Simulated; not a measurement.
# Calculations on HfNH3ClF3

Part 1: Relaxation

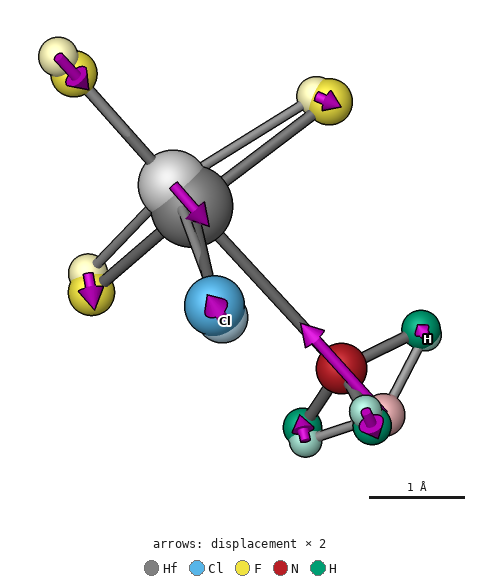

This is a relaxation of HfNH3ClF3. The starting structure is drawn faded, the final one solid; purple arrows show the displacements, 2 times their true length. The two geometries are superimposed by the best rigid fit.

A ball-and-stick model, seen from a free direction.

The run was meant to prepare an end point of a later path (reaction) calculation, from a guessed geometry; whether the relaxed structure still is that end point isn't judged here.

Level of theory: RKS r2SCAN-D4/def2-SVP. Set-up: no spin polarisation; force threshold 0.03 eV/Å; at most 50 steps.

### Atoms of which element are displaced furthest, and by how much?

Nitrogen: up to 0.67 Å, against 0.30 Å for hafnium.

### Describe the change and its energy.

The energy falls by 112.9 kJ/mol in 8 accepted moves (10 points after the start). The largest force component goes from 1.4 to 0.029 eV/Å. The line search rejected the trial steps at points 5, 9 of the run, counted from 0. The largest move after the best rigid fit is that of the N atom, 0.67 Å. By element the largest moves are N 0.67 Å, Hf 0.30 Å, F 0.29 Å, H 0.22 Å, Cl 0.20 Å. Near-neighbour distances that change, for instance: Hf–N 3.399 → 2.442 Å, H–Hf 3.348 → 2.978 Å, H–Hf 3.324 → 2.978 Å, H–Hf 3.131 → 2.990 Å. New bonds form, among them: Hf–N (3.40 → 2.44 Å). Among the angles between lasting bonds that change: F–Hf–F 105.4° → 98.3°, F–Hf–F 110.4° → 117.3°, Cl–Hf–F 107.4° → 100.5°. Cost: 38 s on 4 threads of Arm Neoverse V2 (shared host), peak memory 0.22 GiB.

Limits of the set-up: the start holds two separate molecules, 2.6 Å apart at their closest, whose relative position is a soft coordinate.

Part 2: Relaxation

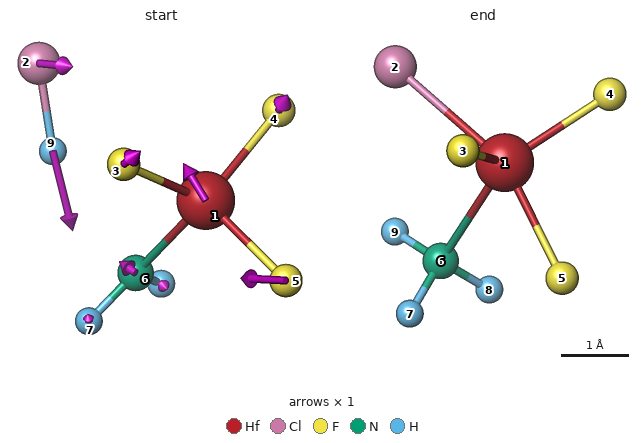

The structure of HfNH3ClF3 before (left) and after (right) a relaxation, at one scale. The purple arrows give the displacements, at their true length.

Style: ball-and-stick. Shown from a free direction.

The run was meant to prepare an end point of a later path (reaction) calculation, from a guessed geometry; whether the relaxed structure still is that end point isn't judged here.

All numbers below come from RKS r2SCAN-D4/def2-SVP.

Input
```yaml
crystal:
  periodic: [false, false, false]
  atoms:
    - { symbol: Hf, position_ang: [-0.553061, -0.066292, -0.420744] }
    - { symbol: Cl, position_ang: [0.047978, 1.00671, 3.084969] }
    - { symbol: F, position_ang: [0.879295, -1.189192, 0.15797] }
    - { symbol: F, position_ang: [-0.196482, 1.798852, -0.622837] }
    - { symbol: F, position_ang: [-1.002343, -0.707829, -2.160285] }
    - { symbol: "N", position_ang: [-2.255831, -0.336657, 0.87257] }
    - { symbol: H, position_ang: [-2.59583, -1.245977, 1.188941] }
    - { symbol: H, position_ang: [-3.030972, 0.325671, 0.923466] }
    - { symbol: H, position_ang: [-1.064654, 0.414714, 2.627851] }
basis:
  gaussian: { orbitals: def2-SVP }
hamiltonian:
  xc: r2scan
  dispersion: d4
relax:
  f_tol: 0.03
  max_steps: 50
```

Run as
```bash
dft run input.yaml --threads 4 --pin off --max-ram 5120MiB --backend cpu --events-out ev --progress --plain --runs-dir out
```

**What changed between the two?**

Over 14 accepted moves (15 points after the start) the energy falls by 187.4 kJ/mol. The largest force component goes from 1.4 to 0.02 eV/Å. The line search rejected the trial step at point 11 of the run, counted from 0. H9 moves most after the best rigid fit: 1.29 Å. By element the largest moves are H 1.29 Å, F 1.04 Å, Cl 0.80 Å, Hf 0.68 Å, N 0.37 Å. Some distances before and after: Cl2–H9 1.341 → 2.714 Å, Hf1–Cl2 3.715 → 2.435 Å, N6–H9 2.250 → 1.023 Å, Hf1–N6 2.155 → 2.379 Å. New bonds form, among them: Hf1–Cl2 (3.72 → 2.43 Å), N6–H9 (2.25 → 1.02 Å). Bonds break, among them: Cl2–H9 (1.34 → 2.71 Å). Among the angles between lasting bonds that change: F5–Hf1–N6 108.6° → 73.0°, F3–Hf1–N6 109.7° → 124.1°, Hf1–N6–H7 124.1° → 110.5°.

Limits of the set-up: the start holds two separate molecules, 2.3 Å apart at their closest, whose relative position is a soft coordinate.

Part 3: Path

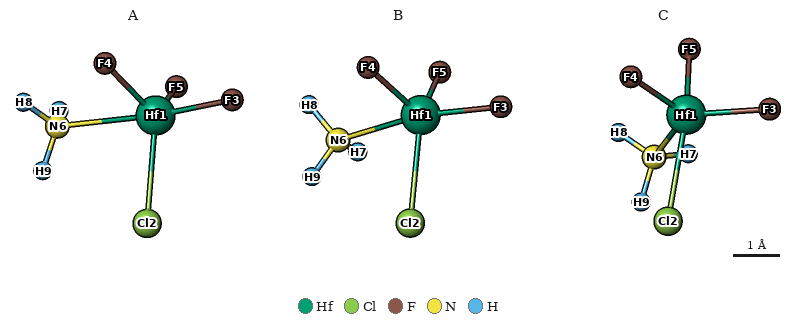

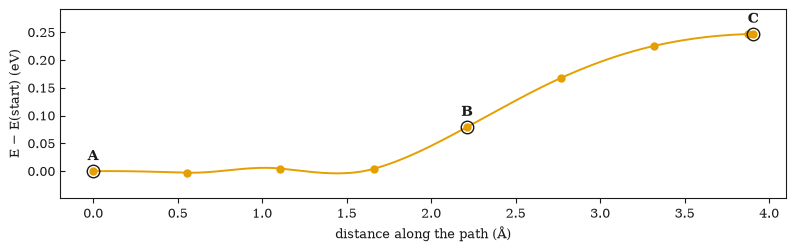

A search for the minimum-energy path of HfNH3ClF3 by the nudged elastic band. Images are numbered from 0 (start) to 8 (end). Frames A to C are images 0, 4, 8. Style: ball-and-stick. Shown at a tilt.

These are results of RKS r2SCAN-D4/def2-SVP, not measurements. Set-up: 7 movable images; climbing image; force threshold 0.05 eV/Å; iteration limit 60; starting path through a guess of the saddle point.

> Describe the mechanism and the energy profile.

No bond forms or breaks between the ends. There is no barrier: the inner images dip to −0.003 eV relative to the start, below both ends (the end lies at +0.247 eV), so the ends aren't minima along this motion. The band converged in 20 iterations. The largest component of the band force went from 16 to 0.032 eV/Å.

Cost: 6.6 min on 4 threads of Arm Neoverse V2, on a shared host, peak memory 0.23 GiB.
